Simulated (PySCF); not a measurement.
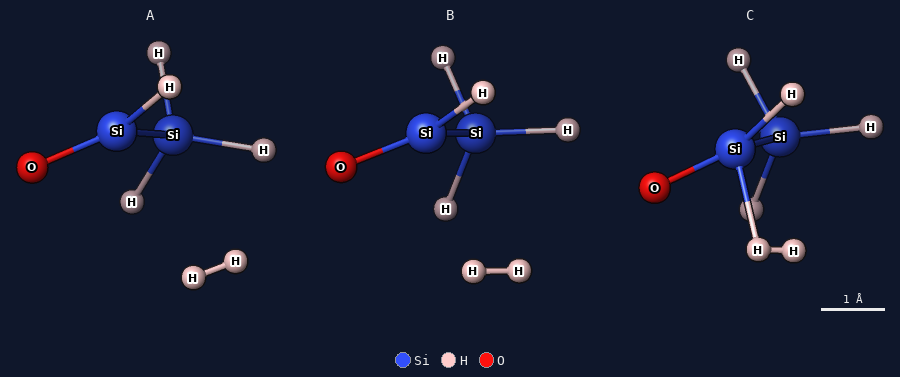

3 geometries from one relaxation of Si$_{2}$H$_{6}$O (started from a transition state, displaced along its imaginary mode), in shuffled order. A ball-and-stick model, seen from a free direction.

All numbers below come from PySCF, RKS PBE0-D4/def2-TZVP, density fitting. 

> Order the frames from highest to lowest energy.

C, B, A. They are steps 0, 5, 25, at +1.272 eV, +0.022 eV relative to the last. The atom that moves furthest after the best rigid fit is an H atom (0.72 Å). Largest moves by element: H 0.72 Å, O 0.51 Å, Si 0.42 Å. Near-neighbour distances that change, for instance: H–Si 1.778 → 2.758 Å, H–Si 1.950 → 2.890 Å, H–H 0.592 → 0.749 Å, H–Si 1.549 → 1.496 Å. Bonds break, among them: H–Si (1.78 → 2.76 Å). Bond angles that change, for instance: H–Si–Si 108.2° → 114.4°, Si–Si–H 112.4° → 108.8°, Si–Si–H 104.9° → 108.3°. After 25 geometry steps the energy has fallen by 1.272 eV. The run took 2 min on 4 threads of Intel Xeon 6975P-C (shared host).
